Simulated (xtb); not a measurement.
# Geometry relaxation, with input and output: C3H5ClGe (part 1 of 3)

The run: geometry relaxation of C3H5ClGe, SMILES Cl[CH]1C=[CH][GeH2]1. Method and program: GFN1-xTB (xtb 6.7.1).

The geometry comes from this level: GFN2-xTB.

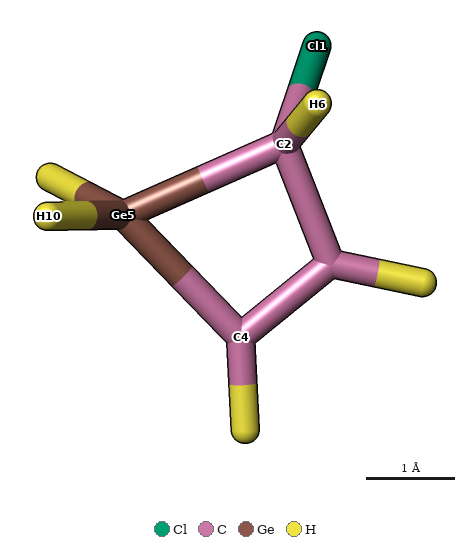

**Figure 1.** The input geometry (stick view, seen at a tilt; atoms are numbered from 1 in the order of the input). Sticks mark near contacts.

Input (start.xyz):
```
10

Cl    -2.14684     0.18456    -1.22512
C     -0.38670     0.26612    -0.94657
C      0.16663    -1.04826    -0.49384
C      0.65782    -0.89107     0.73801
Ge     0.15011     0.99908     0.86046
H      0.05326     0.64046    -1.86995
H      0.13959    -1.94616    -1.09417
H      1.14077    -1.64755     1.33426
H     -0.99904     1.37953     1.75529
H      1.22439     2.06329     0.94163
```

Command:
```bash
xtb start.xyz --gfn 1 -c 0 --uhf 0 --ohess vtight > out.txt 2> xtb.err
```

What the program printed:
```
* xtb version 6.7.1
   ID    Z sym.   atoms
    1   17 Cl     1
    2    6 C      2-4
    3   32 Ge     5
    4    1 H      6-10

           -------------------------------------------------
          |                Calculation Setup                |
           -------------------------------------------------

          program call               : xtb start.xyz --gfn 1 -c 0 --uhf 0 --ohess vtight
          coordinate file            : start.xyz
          omp threads                :                     1

molecular fragmentation (1/2 indicates fragments):
1111111112
# atoms in fragment 1/2:     9     1
 fragment masses (1/2) :      148.14        1.01
CMA distance (Bohr)    :   4.709
constraining FC (au)   :  0.0500

           -------------------------------------------------
          |                 G F N 1 - x T B                 |
           -------------------------------------------------

      * Hamiltonian:
        H0-scaling (s, p, d)           1.850000    2.250000    2.000000
        zeta-weighting                 0.000000
      * Dispersion:
        s8                             2.400000
        a1                             0.630000
        a2                             5.000000
        s9                             0.000000
      * Repulsion:
        kExp                           1.500000
        rExp                           1.000000
      * Coulomb:
        alpha                          2.000000
        third order                    atomic
        anisotropic                    false
      * Halogen bond correction:
        rad-scale                      1.300000
        damping                        0.440000

          ...................................................
          :                      SETUP                      :
          :.................................................:
          :  # basis functions                  42          :
          :  # atomic orbitals                  40          :
          :  # shells                           22          :
          :  # electrons                        28          :
          :  # halogen bonds                     0          :
          :  max. iterations                   250          :
          :  Hamiltonian                  GFN1-xTB          :
          :  restarted?                      false          :
          :  GBSA solvation                  false          :
          :  PC potential                    false          :
          :  electronic temp.          300.0000000     K    :
          :  accuracy                    1.0000000          :
          :  -> integral cutoff          0.2500000E+02      :
          :  -> integral neglect         0.1000000E-07      :
          :  -> SCF convergence          0.1000000E-05 Eh   :
          :  -> wf. convergence          0.2000000E-04 e    :
          :  Broyden damping             0.4000000          :
          :  net charge                          0          :
          :  unpaired electrons                  0          :
          ...................................................

 iter      E             dE          RMSdq      gap      omega  full diag
   1    -14.9493054 -0.149493E+02  0.752E+00    4.47       0.0  T
   2    -14.9968127 -0.475073E-01  0.444E+00    4.02       1.0  T
   3    -14.9097829  0.870298E-01  0.234E+00    3.73       1.0  T
   4    -15.0181218 -0.108339E+00  0.348E-01    3.94       1.0  T
   5    -15.0191538 -0.103198E-02  0.162E-01    3.99       1.0  T
   6    -15.0194547 -0.300914E-03  0.484E-02    3.99       1.0  T
   7    -15.0194558 -0.110147E-05  0.119E-02    3.98       2.7  T
   8    -15.0194570 -0.120488E-05  0.334E-03    3.98       9.5  T
   9    -15.0194570 -0.178369E-07  0.799E-04    3.98      39.6  T
  10    -15.0194570 -0.241947E-09  0.188E-04    3.98     167.9  T
  11    -15.0194570 -0.434110E-09  0.851E-05    3.98     371.6  T

   *** convergence criteria satisfied after 11 iterations ***

         #    Occupation            Energy/Eh            Energy/eV
      -------------------------------------------------------------
         1        2.0000           -0.9078552             -24.7040
       ...           ...                  ...                  ...
         8        2.0000           -0.5192980             -14.1308
         9        2.0000           -0.4891306             -13.3099
        10        2.0000           -0.4862095             -13.2304
        11        2.0000           -0.4629744             -12.5982
        12        2.0000           -0.4580943             -12.4654
        13        2.0000           -0.4434349             -12.0665
        14        2.0000           -0.4251467             -11.5688 (HOMO)
        15                         -0.2787848              -7.5861 (LUMO)
        16                         -0.2178935              -5.9292
        17                         -0.2119955              -5.7687
        18                         -0.2035157              -5.5379
        19                         -0.1779920              -4.8434
       ...                                ...                  ...
        40                          0.6487607              17.6537
      -------------------------------------------------------------
                  HL-Gap            0.1463618 Eh            3.9827 eV
             Fermi-level           -0.3519658 Eh           -9.5775 eV

 SCC (total)                   0 d,  0 h,  0 min,  0.009 sec
 SCC setup                      ...        0 min,  0.000 sec (  0.858%)
 Dispersion                     ...        0 min,  0.000 sec (  0.317%)
 classical contributions        ...        0 min,  0.000 sec (  0.145%)
 integral evaluation            ...        0 min,  0.002 sec ( 24.963%)
 iterations                     ...        0 min,  0.003 sec ( 32.454%)
 molecular gradient             ...        0 min,  0.004 sec ( 40.203%)
 printout                       ...        0 min,  0.000 sec (  0.960%)

         :::::::::::::::::::::::::::::::::::::::::::::::::::::
         ::                     SUMMARY                     ::
         :::::::::::::::::::::::::::::::::::::::::::::::::::::
         :: total energy             -14.876856367551 Eh    ::
         :: gradient norm              0.021902150198 Eh/a0 ::
         :: HOMO-LUMO gap              3.982708006560 eV    ::
         ::.................................................::
         :: SCC energy               -15.019457013737 Eh    ::
         :: -> electrostatic           0.016138992442 Eh    ::
         :: repulsion energy           0.146523715427 Eh    ::
         :: dispersion energy         -0.003923069241 Eh    ::
         :: halogen bond corr.         0.000000000000 Eh    ::
         :: add. restraining           0.000000000000 Eh    ::
         :: total charge               0.000000000000 e     ::
         :::::::::::::::::::::::::::::::::::::::::::::::::::::

      -----------------------------------------------------------
     |                   =====================                   |
     |                        A N C O P T                        |
     |                   =====================                   |
     |               Approximate Normal Coordinate               |
     |                Rational Function Optimizer                |
      -----------------------------------------------------------
      -----------------------------------------------------------
     |                   =====================                   |
     |                        A N C O P T                        |
     |                   =====================                   |
     |               Approximate Normal Coordinate               |
     |                Rational Function Optimizer                |
      -----------------------------------------------------------

          ...................................................
          :                      SETUP                      :
          :.................................................:
          :   optimization level         verytight          :
          :   max. optcycles                   200          :
          :   ANC micro-cycles                  20          :
          :   degrees of freedom                24          :
          :.................................................:
          :   RF solver                   davidson          :
          :   write xtbopt.log                true          :
          :   linear?                        false          :
          :   energy convergence         0.1000000E-06 Eh   :
          :   grad. convergence          0.2000000E-03 Eh/α :
          :   maxmium RF displ.          1.0000000          :
          :   Hlow (freq-cutoff)         0.1000000E-01      :
          :   Hmax (freq-cutoff)         5.0000000          :
          :   S6 in model hess.         20.0000000          :
          ...................................................

generating ANC from exact Hessian ...
Using Lindh-Hessian (1995)
 Shifting diagonal of input Hessian by    5.3903788588983460E-003
 Lowest  eigenvalues of input Hessian
    0.000000    0.000000    0.000000    0.000000    0.000000    0.000000
    0.010000    0.010715    0.013032    0.016601    0.020765    0.023305
    0.034860    0.049782    0.062443    0.085159    0.095247    0.116041
 Highest eigenvalues
    0.633057    0.797388    1.038829    1.106209    1.410405    1.776319

........................................................................
.............................. CYCLE    1 ..............................
........................................................................

 iter      E             dE          RMSdq      gap      omega  full diag
   1    -15.0194570 -0.150195E+02  0.143E-05    3.98       0.0  T
   2    -15.0194570 -0.417444E-12  0.101E-05    3.98    3141.5  T
   3    -15.0194570 -0.335199E-11  0.393E-06    3.98    8041.6  T
     SCC iter.                  ...        0 min,  0.001 sec
     gradient                   ...        0 min,  0.004 sec
 * total energy  :   -14.8768564 Eh     change       -0.1151097E-09 Eh
   gradient norm :     0.0219023 Eh/α   predicted     0.0000000E+00 (-100.00%)
   displ. norm   :     0.1276247 α      lambda       -0.1383890E-02
   maximum displ.:     0.0765714 α      in ANC's #5, #12, #6, ...

........................................................................
.............................. CYCLE    2 ..............................
........................................................................

 iter      E             dE          RMSdq      gap      omega  full diag
   1    -15.0179725 -0.150180E+02  0.551E-02    3.96       0.0  T
   2    -15.0179920 -0.194995E-04  0.349E-02    3.98       1.0  T
   3    -15.0179943 -0.223191E-05  0.172E-02    3.98       1.8  T
   4    -15.0179933  0.958987E-06  0.927E-03    3.98       3.4  T
   5    -15.0179949 -0.161638E-05  0.184E-03    3.98      17.2  T
   6    -15.0179950 -0.573128E-07  0.766E-04    3.98      41.3  T
   7    -15.0179950 -0.175676E-08  0.196E-04    3.98     161.5  T
   8    -15.0179950 -0.367434E-09  0.423E-05    3.98     747.9  T
     SCC iter.                  ...        0 min,  0.001 sec
     gradient                   ...        0 min,  0.004 sec
 * total energy  :   -14.8776674 Eh     change       -0.8109935E-03 Eh
   gradient norm :     0.0083818 Eh/α   predicted    -0.7032134E-03 ( -13.29%)
   displ. norm   :     0.0847315 α      lambda       -0.2507851E-03
   maximum displ.:     0.0694553 α      in ANC's #3, #4, #5, ...

........................................................................
.............................. CYCLE    3 ..............................
........................................................................

 iter      E             dE          RMSdq      gap      omega  full diag
   1    -15.0177229 -0.150177E+02  0.323E-02    3.97       0.0  T
   2    -15.0177276 -0.464242E-05  0.242E-02    3.96       1.3  T
   3    -15.0177339 -0.630239E-05  0.940E-03    3.96       3.4  T
   4    -15.0177340 -0.146951E-06  0.589E-03    3.96       5.4  T
   5    -15.0177344 -0.423276E-06  0.110E-03    3.96      28.7  T
   6    -15.0177344 -0.582666E-08  0.431E-04    3.96      73.4  T
   7    -15.0177344 -0.360629E-09  0.555E-05    3.96     569.5  T
   8    -15.0177344 -0.326494E-11  0.105E-05    3.96    3023.4  T
     SCC iter.                  ...        0 min,  0.001 sec
     gradient                   ...        0 min,  0.003 sec
 * total energy  :   -14.8777711 Eh     change       -0.1037689E-03 Eh
   gradient norm :     0.0028277 Eh/α   predicted    -0.1262920E-03 (  21.71%)
   displ. norm   :     0.0312295 α      lambda       -0.3623990E-04
   maximum displ.:     0.0264556 α      in ANC's #3, #6, #11, ...

........................................................................
.............................. CYCLE    4 ..............................
........................................................................

 iter      E             dE          RMSdq      gap      omega  full diag
   1    -15.0178523 -0.150179E+02  0.147E-02    3.97       0.0  T
   2    -15.0178542 -0.199279E-05  0.623E-03    3.98       5.1  T
   3    -15.0178545 -0.226644E-06  0.226E-03    3.98      14.0  T
   4    -15.0178545 -0.727496E-09  0.145E-03    3.98      21.8  T
   5    -15.0178545 -0.277857E-07  0.589E-04    3.98      53.7  T
   6    -15.0178545 -0.400808E-08  0.144E-04    3.98     219.6  T
   7    -15.0178545 -0.573355E-10  0.310E-05    3.98    1019.0  T
     SCC iter.                  ...        0 min,  0.001 sec
     gradient                   ...        0 min,  0.003 sec
 * total energy  :   -14.8777889 Eh     change       -0.1780264E-04 Eh
   gradient norm :     0.0011366 Eh/α   predicted    -0.1813799E-04 (   1.88%)
   displ. norm   :     0.0164568 α      lambda       -0.5930772E-05
   maximum displ.:     0.0089763 α      in ANC's #1, #11, #4, ...

........................................................................
.............................. CYCLE    5 ..............................
........................................................................
```

The xtb run behind this (10 atoms in its input) took 0.5 s of wall time on one thread of Intel Xeon 6975P-C (Granite Rapids). The host was shared, so the time is rough.
